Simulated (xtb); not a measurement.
**Frequency calculation, with input and output: Cu$_{2}$F$_{4}$**

- system: Cu$_{2}$F$_{4}$ (Cu2(F)4), multiplicity 3
- method: GFN2-xTB (xtb 6.7.1)

The geometry was optimised with GFN2-xTB.

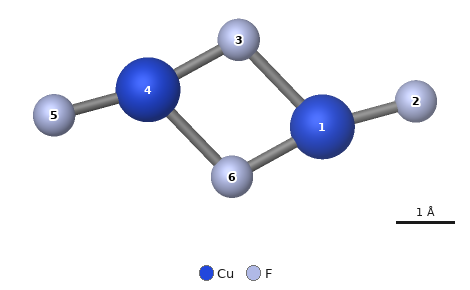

Fig. 1: The input geometry (ball-and-stick view, seen on its broad side; atoms are numbered from 1 in the order of the input). Sticks mark near contacts. Bond lengths as drawn: Cu–F 1.70 to 2.10 Å.

## Input (coord)
```
$coord
      2.213455107035      1.193494328530     -1.528089236156  cu
      3.748857583294      1.899193652510     -4.259404890384  f
     -1.272239216143     -0.699689994904     -1.718157889771  f
     -2.221977771857     -1.178527697623      1.527730188192  cu
     -3.698458587550     -1.992262664148      4.261389102815  f
      1.230343987960      0.777811272896      1.716532725304  f
$end
```

## File input.inp
```
$symmetry
   desy=0.001
$end
```

Machine: 1 thread of Intel Xeon @ 2.70GHz, 189 GiB of memory available, shared host.

Launch command:
```bash
xtb coord -u 2 --hess -I input.inp --gfn 2 > run.log
```

## What the program printed
```
* xtb version 6.7.1
   ID    Z sym.   atoms
    1   29 cu     1, 4
    2    9 f      2, 3, 5, 6

           -------------------------------------------------
          |                Calculation Setup                |
           -------------------------------------------------

          program call               : xtb coord -u 2 --hess -I input.inp --gfn 2
          coordinate file            : coord
          omp threads                :                     1

molecular fragmentation (1/2 indicates fragments):
111112
# atoms in fragment 1/2:     5     1
 fragment masses (1/2) :      184.09       19.00
CMA distance (Bohr)    :   2.483
constraining FC (au)   :  0.0500

           -------------------------------------------------
          |                 G F N 2 - x T B                 |
           -------------------------------------------------

      * Hamiltonian:
        H0-scaling (s, p, d)           1.850000    2.230000    2.230000
        zeta-weighting                 0.500000
      * Dispersion:
        s8                             2.700000
        a1                             0.520000
        a2                             5.000000
        s9                             5.000000
      * Repulsion:
        kExp                           1.500000    1.000000
        rExp                           1.000000
      * Coulomb:
        alpha                          2.000000
        third order                    shell-resolved
        anisotropic                    true
        a3                             3.000000
        a5                             4.000000
        cn-shift                       1.200000
        cn-exp                         4.000000
        max-rad                        5.000000

          ...................................................
          :                      SETUP                      :
          :.................................................:
          :  # basis functions                  36          :
          :  # atomic orbitals                  34          :
          :  # shells                           14          :
          :  # electrons                        50          :
          :  max. iterations                   250          :
          :  Hamiltonian                  GFN2-xTB          :
          :  restarted?                      false          :
          :  GBSA solvation                  false          :
          :  PC potential                    false          :
          :  electronic temp.          300.0000000     K    :
          :  accuracy                    1.0000000          :
          :  -> integral cutoff          0.2500000E+02      :
          :  -> integral neglect         0.1000000E-07      :
          :  -> SCF convergence          0.1000000E-05 Eh   :
          :  -> wf. convergence          0.1000000E-03 e    :
          :  Broyden damping             0.4000000          :
          :  net charge                          0          :
          :  unpaired electrons                  2          :
          ...................................................

 iter      E             dE          RMSdq      gap      omega  full diag
   1    -26.7712786 -0.267713E+02  0.703E+00    9.11       0.0  T
   2    -26.8161140 -0.448355E-01  0.417E+00    9.61       1.0  T
   3    -26.8187138 -0.259977E-02  0.283E+00    9.70       1.0  T
   4    -26.8162616  0.245223E-02  0.173E+00    9.78       1.0  T
   5    -26.8204951 -0.423353E-02  0.729E-01    9.78       1.0  T
   6    -26.8195982  0.896888E-03  0.685E-01    9.81       1.0  T
   7    -26.8210484 -0.145017E-02  0.268E-01    9.77       1.0  T
   8    -26.8210625 -0.140821E-04  0.188E-01    9.75       1.0  T
   9    -26.8211588 -0.963730E-04  0.379E-02    9.75       1.1  T
  10    -26.8211619 -0.310606E-05  0.161E-02    9.75       2.5  T
  11    -26.8211619  0.627041E-07  0.103E-02    9.75       4.0  T
  12    -26.8211620 -0.111086E-06  0.378E-03    9.75      10.8  T
  13    -26.8211620 -0.489847E-07  0.207E-03    9.75      19.7  T
  14    -26.8211621 -0.175503E-07  0.107E-04    9.75     380.9  T
  15    -26.8211621 -0.788702E-11  0.484E-05    9.75     844.3  T

   *** convergence criteria satisfied after 15 iterations ***

         #    Occupation            Energy/Eh            Energy/eV
      -------------------------------------------------------------
         1        2.0000           -0.8627560             -23.4768
       ...           ...                  ...                  ...
        20        2.0000           -0.4910362             -13.3618
        21        2.0000           -0.4796194             -13.0511
        22        2.0000           -0.4787208             -13.0267
        23        2.0000           -0.4768427             -12.9756
        24        1.9998           -0.4753451             -12.9348
        25        1.0002           -0.4588870             -12.4870
        26        1.0000           -0.4508660             -12.2687 (HOMO)
        27                         -0.0926576              -2.5213 (LUMO)
        28                         -0.0803153              -2.1855
        29                         -0.0045871              -0.1248
        30                         -0.0042613              -0.1160
        31                          0.1024578               2.7880
       ...                                ...                  ...
        34                          0.5590982              15.2138
      -------------------------------------------------------------
                  HL-Gap            0.3582083 Eh            9.7473 eV
             Fermi-level           -0.3693867 Eh          -10.0515 eV

 transition dipole moment (au) for excitation:          25          26
     X       Y       Z
   2.1847   1.1650  -1.6282  total (au/Debye):    2.963   7.532
 dE (eV)             :    0.218
 oscillator strength :  0.66405E-01

 SCC (total)                   0 d,  0 h,  0 min,  0.017 sec
 SCC setup                      ...        0 min,  0.000 sec (  0.867%)
 Dispersion                     ...        0 min,  0.000 sec (  0.200%)
 classical contributions        ...        0 min,  0.000 sec (  0.117%)
 integral evaluation            ...        0 min,  0.002 sec ( 11.568%)
 iterations                     ...        0 min,  0.009 sec ( 51.194%)
 molecular gradient             ...        0 min,  0.003 sec ( 19.276%)
 printout                       ...        0 min,  0.003 sec ( 16.608%)

         :::::::::::::::::::::::::::::::::::::::::::::::::::::
         ::                     SUMMARY                     ::
         :::::::::::::::::::::::::::::::::::::::::::::::::::::
         :: total energy             -26.813156276627 Eh    ::
         :: gradient norm              0.000202820118 Eh/a0 ::
         :: HOMO-LUMO gap              9.747345160789 eV    ::
         ::.................................................::
         :: SCC energy               -26.821164257729 Eh    ::
         :: -> isotropic ES            0.161814580858 Eh    ::
         :: -> anisotropic ES          0.001185380301 Eh    ::
         :: -> anisotropic XC         -0.015328074592 Eh    ::
         :: -> dispersion             -0.003320821172 Eh    ::
         :: repulsion energy           0.008007981102 Eh    ::
         :: add. restraining           0.000000000000 Eh    ::
         :: total charge              -0.000000000000 e     ::
         :::::::::::::::::::::::::::::::::::::::::::::::::::::

           -------------------------------------------------
          |                Numerical Hessian                |
           -------------------------------------------------
step length          :   0.00500
SCC accuracy         :   0.30000
Hessian scale factor :   1.00000
frozen atoms in %    :   0.00000    0
RMS gradient         :   0.00020
estimated CPU  time      0.01 min

writing file <hessian>.

 projected vibrational frequencies (cm⁻¹)
eigval :       -0.00    -0.00     0.00     0.00     0.00     0.00
eigval :       50.65    91.76   103.25   110.21   145.78   193.26
eigval :      194.59   249.86   388.22   416.32   572.35   572.86
           -------------------------------------------------
          |                Property Printout                |
           -------------------------------------------------

    * Orbital Energies and Occupations

         #    Occupation            Energy/Eh            Energy/eV
      -------------------------------------------------------------
         1        2.0000           -0.8627560             -23.4768
       ...           ...                  ...                  ...
        14        2.0000           -0.5178141             -14.0904
        15        2.0000           -0.5168534             -14.0643
        16        2.0000           -0.5160788             -14.0432
        17        2.0000           -0.4935411             -13.4299
        18        2.0000           -0.4932840             -13.4229
        19        2.0000           -0.4912467             -13.3675
        20        2.0000           -0.4910361             -13.3618
        21        2.0000           -0.4796192             -13.0511
        22        2.0000           -0.4787207             -13.0267
        23        2.0000           -0.4768425             -12.9755
        24        1.9998           -0.4753450             -12.9348
        25        1.0002           -0.4588870             -12.4870
        26        1.0000           -0.4508660             -12.2687 (HOMO)
        27                         -0.0926572              -2.5213 (LUMO)
        28                         -0.0803149              -2.1855
        29                         -0.0045872              -0.1248
        30                         -0.0042614              -0.1160
        31                          0.1024579               2.7880
        32                          0.2285361               6.2188
        33                          0.4715071              12.8304
        34                          0.5590984              15.2138
      -------------------------------------------------------------
                  HL-Gap            0.3582088 Eh            9.7474 eV
             Fermi-level           -0.3693865 Eh          -10.0515 eV

     #   Z          covCN         q      C6AA      α(0)
     1  29 cu       1.915     0.761   137.491    26.700
     2   9 f        0.700    -0.370    13.156     4.283
     3   9 f        1.167    -0.392    13.404     4.326
     4  29 cu       1.914     0.761   137.490    26.700
     5   9 f        0.700    -0.370    13.156     4.283
     6   9 f        1.166    -0.392    13.404     4.326

 Mol. C6AA /au·bohr⁶  :       1355.091105
 Mol. C8AA /au·bohr⁸  :      70884.977374
 Mol. α(0) /au        :         70.617508

Wiberg/Mayer (AO) data.
largest (>0.10) Wiberg bond orders for each atom

 ---------------------------------------------------------------------------
     #   Z sym  total        # sym  WBO       # sym  WBO       # sym  WBO
 ---------------------------------------------------------------------------
     1  29 cu   1.982 --     2 f    0.948     6 f    0.631     3 f    0.336
     2   9 f    1.007 --     1 cu   0.948
     3   9 f    1.042 --     4 cu   0.631     1 cu   0.336
     4  29 cu   1.981 --     5 f    0.948     3 f    0.631     6 f    0.335
     5   9 f    1.007 --     4 cu   0.948
     6   9 f    1.042 --     1 cu   0.631     4 cu   0.335
 ---------------------------------------------------------------------------

Topologies differ in total number of bonds
Writing topology from bond orders to xtbtopo.mol

molecular dipole:
                 x           y           z       tot (Debye)
 q only:       -0.009       0.015      -0.000
   full:       -0.011       0.019      -0.001       0.056
molecular quadrupole (traceless):
                xx          xy          yy          xz          yz          zz
 q only:        2.641      -3.111       6.993       7.327       3.563      -9.634
  q+dip:        3.467      -4.004       9.106      10.016       4.902     -12.572
   full:        4.342      -3.712       9.672      10.938       5.363     -14.014

           -------------------------------------------------
Molecule has no symmetry elements
It seems to be the C1 point group
          |               Frequency Printout                |
           -------------------------------------------------
 projected vibrational frequencies (cm⁻¹)
eigval :       -0.00    -0.00     0.00     0.00     0.00     0.00
eigval :       50.65    91.76   103.25   110.21   145.78   193.26
eigval :      194.59   249.86   388.22   416.32   572.35   572.86
 reduced masses (amu)
   1: 30.42   2: 45.87   3: 43.51   4: 37.55   5: 42.79   6: 39.68   7: 19.61   8: 23.06
   9: 46.06  10: 43.58  11: 39.81  12: 31.43  13: 35.06  14: 22.59  15: 21.33  16: 19.46
  17: 33.53  18: 33.91
 IR intensities (km·mol⁻¹)
   1:  0.00   2:  0.00   3:  0.00   4:  0.00   5:  0.00   6:  0.00   7:  2.17   8: 13.43
   9:  0.00  10:  0.00  11:  0.03  12: 62.17  13: 59.75  14:  0.01  15: 11.48  16:  0.00
  17:201.49  18:  0.73
 Raman intensities (Ä⁴*amu⁻¹)
   1:  0.00   2:  0.00   3:  0.00   4:  0.00   5:  0.00   6:  0.00   7:  0.00   8:  0.00
   9:  0.00  10:  0.00  11:  0.00  12:  0.00  13:  0.00  14:  0.00  15:  0.00  16:  0.00
  17:  0.00  18:  0.00
 output can be read by thermo (or use thermo option).
 writing <g98.out> molden fake output.
 recommended (thermochemical) frequency scaling factor: 1.0
           -------------------------------------------------
          |             Thermodynamic Functions             |
           -------------------------------------------------

c1  symmetry found (for desy threshold:  0.10E-02) used in thermo

          ...................................................
          :                      SETUP                      :
          :.................................................:
          :  # frequencies                          12      :
          :  # imaginary freq.                       0      :
          :  linear?                             false      :
          :  only rotor calc.                    false      :
          :  symmetry                               c1      :
          :  rotational number                       1      :
          :  scaling factor                  1.0000000      :
          :  rotor cutoff                   50.0000000 cm⁻¹ :
          :  imag. cutoff                  -20.0000000 cm⁻¹ :
          :.................................................:

    mode    ω/cm⁻¹     T·S(HO)/kcal·mol⁻¹    T·S(FR)/kcal·mol⁻¹   T·S(vib)
   ------------------------------------------------------------------------
       1     50.65    -1.42868 ( 51.29%)    -1.05252 ( 48.71%)    -1.24546
       2     91.76    -1.07995 ( 91.90%)    -0.87658 (  8.10%)    -1.06348
       3    103.25    -1.01133 ( 94.79%)    -0.84164 (  5.21%)    -1.00248
       4    110.21    -0.97353 ( 95.94%)    -0.82233 (  4.06%)    -0.96739
       5    145.78    -0.81293 ( 98.64%)    -0.73948 (  1.36%)    -0.81193
       6    193.26    -0.65483 ( 99.55%)    -0.65597 (  0.45%)    -0.65483
       7    194.59    -0.65106 ( 99.57%)    -0.65394 (  0.43%)    -0.65107
       8    249.86    -0.51627 ( 99.84%)    -0.57989 (  0.16%)    -0.51637
   ------------------------------------------------------------------------

   temp. (K)  partition function   enthalpy   heat capacity  entropy
                                   cal/mol     cal/K/mol   cal/K/mol   J/K/mol
 298.15  VIB   947.                 3935.756     19.632     26.097
         ROT  0.435E+06              888.752      2.981     28.780
         INT  0.412E+09             4824.509     22.613     54.877
         TR   0.280E+28             1481.254      4.968     41.811
         TOT                        6305.7626    27.5809    96.6883   404.5438

       T/K    H(0)-H(T)+PV         H(T)/Eh          T*S/Eh         G(T)/Eh
   ------------------------------------------------------------------------
    298.15    0.100489E-01    0.170864E-01    0.459397E-01   -0.288534E-01
   ------------------------------------------------------------------------

         :::::::::::::::::::::::::::::::::::::::::::::::::::::
         ::                  THERMODYNAMIC                  ::
         :::::::::::::::::::::::::::::::::::::::::::::::::::::
         :: total free energy         -26.842009628823 Eh   ::
         ::.................................................::
         :: total energy              -26.813156276630 Eh   ::
         :: zero point energy           0.007037499763 Eh   ::
         :: G(RRHO) w/o ZPVE           -0.035890851956 Eh   ::
         :: G(RRHO) contrib.           -0.028853352193 Eh   ::
         :::::::::::::::::::::::::::::::::::::::::::::::::::::

           -------------------------------------------------
          | TOTAL ENERGY              -26.813156276630 Eh   |
          | TOTAL ENTHALPY            -26.796069904525 Eh   |
          | TOTAL FREE ENERGY         -26.842009628823 Eh   |
          | GRADIENT NORM               0.000202852863 Eh/α |
          | HOMO-LUMO GAP               9.747357441866 eV   |
           -------------------------------------------------

------------------------------------------------------------------------
------------------------------------------------------------------------
 total:
 *  cpu-time:     0 d,  0 h,  0 min,  0.435 sec
 * ratio c/w:     1.000 speedup
 SCF:
 *  cpu-time:     0 d,  0 h,  0 min,  0.017 sec
 * ratio c/w:     1.000 speedup
 analytical hessian:
 *  cpu-time:     0 d,  0 h,  0 min,  0.395 sec
 * ratio c/w:     1.000 speedup
```

## File vibspectrum
```
$vibrational spectrum
#  mode     symmetry     wave number   IR intensity    selection rules
#                         cm**(-1)      (km*mol⁻¹)        IR
     1                      -0.00         0.00000          -
     2                      -0.00         0.00000          -
     3                       0.00         0.00000          -
     4                       0.00         0.00000          -
     5                       0.00         0.00000          -
     6                       0.00         0.00000          -
     7        a             50.65         2.16852         YES
     8        a             91.76        13.43493         YES
     9        a            103.25         0.00161         NO
    10        a            110.21         0.00107         NO
    11        a            145.78         0.02533         YES
    12        a            193.26        62.17402         YES
    13        a            194.59        59.75386         YES
    14        a            249.86         0.00567         NO
    15        a            388.22        11.47773         YES
    16        a            416.32         0.00057         NO
    17        a            572.35       201.49330         YES
    18        a            572.86         0.72507         YES
$end
```

## Standard error
```
normal termination of xtb
```

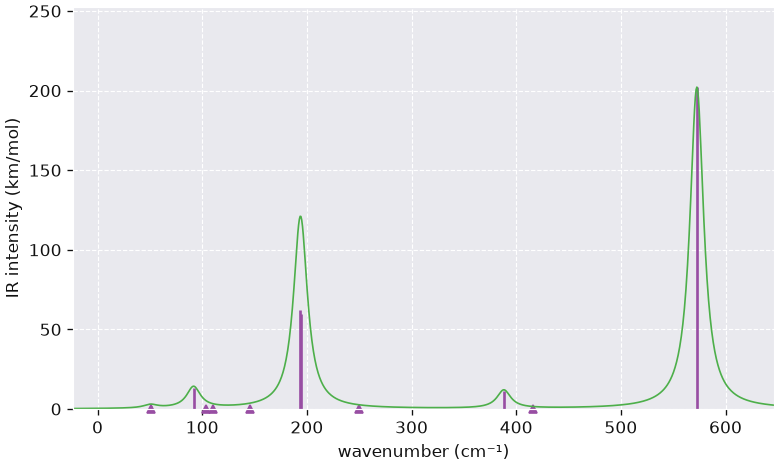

Fig. 2: Harmonic infrared spectrum, unscaled: sticks (degenerate modes added up, dark ones marked on the axis) with a Lorentzian envelope of 16 cm⁻¹ full width, scaled to the tallest stick. 12 modes from 51 to 573 cm⁻¹, none imaginary. The strongest line is at 573 cm⁻¹ (202 km/mol). All modes, in cm⁻¹ (km/mol): 51 (2.2), 92 (13.4), 103 (0.0), 110 (0.0), 146 (0.0), 193 (62), 195 (60), 250 (0.0), 388 (11.5), 416 (0.0), 572 (201), 573 (0.7).

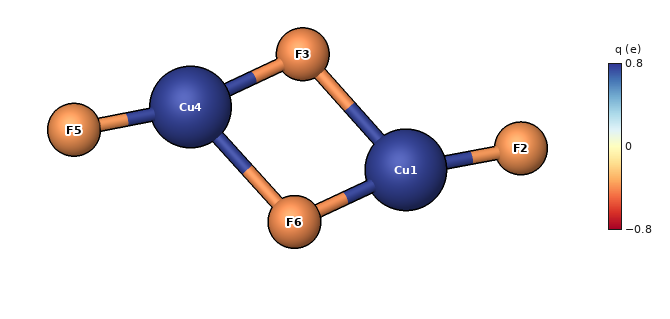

Fig. 3: Mulliken charges, as the colour of each atom (ball-and-stick view, seen at a tilt; atoms are numbered from 1 in the order of the input). By element: Cu +0.76 and F −0.39 to −0.37 e.

## Results in brief

- outcome: converged
- electrons treated: 50
- total energy: −26.813156 hartree
- dispersion energy: −0.003321 hartree
- basis functions: 36
- zero-point energy: 0.007037 hartree
- dipole moment: 0.06 D
- wavenumbers, lowest and highest: 51 and 573 cm⁻¹
- peak memory: 0.072 GiB

## Notes

Settings noted for this run: method = gfn2-xtb; task = frequencies; x = {"symmetry_threshold": 0.001}; geo = {"prev": "A"}. Also noted for this run: no spin polarisation: high-spin states lie too high.
